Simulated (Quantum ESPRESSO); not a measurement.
# Dipole at the next field: H-CC-Cl chair, 1 layer

**Set-up.** Quantum ESPRESSO 7.5, PBEsol, GBRV ultrasoft; sawtooth field along the normal with dipole correction, ions clamped, threshold 1e-9 Ry; cell area 6.596 Å².

```
field (V/Å)  dipole (e Å a cell)
          0              0.07612
        0.1              0.09236
        0.2              0.10843
```

One more run was made and is withheld. What is the dipole at 0.3 V/Å, and what electrostatic thickness 4πα/A follows from the rows?

By hand: The slope is (0.10843 − (0.07612))/0.2 = 0.1616 e Å²/V, so 4πα/A = 180.95 × 0.1616/6.596 = 4.43 Å. Linear response gives p = 0.07612 + 0.1616 × (0.3) = 0.12459 e Å; a parabola through the three rows gives 0.12433.

**Check.** p = 0.12435 e Å. The line misses by 0.5 % of the induced dipole and the parabola by 0.0 %. The response is linear over this range.

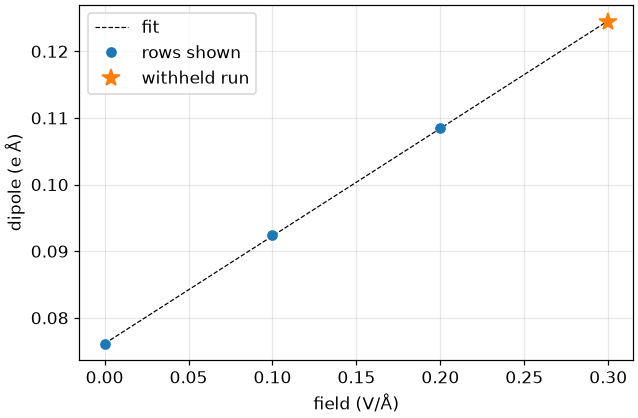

The rows shown, the fit and the withheld run.

**Limits.** Electrons alone respond; local and semilocal functionals tend to overscreen.

Measured cost of this study's runs, whether or not they are used above (Quantum ESPRESSO's pw.x, SCF, PBEsol, HC2Cl, 4 atoms, k-mesh 12×12×1, cutoff 40 Ry): 4 runs, 71 to 98 s each, on 2 MPI ranks of Arm Neoverse N1, shared host.

[Logs are printed without paths, hosts, clocks, repeated set-up lines and the standing remarks that a program may print on its own settings, such as how far it seeks lower states.]
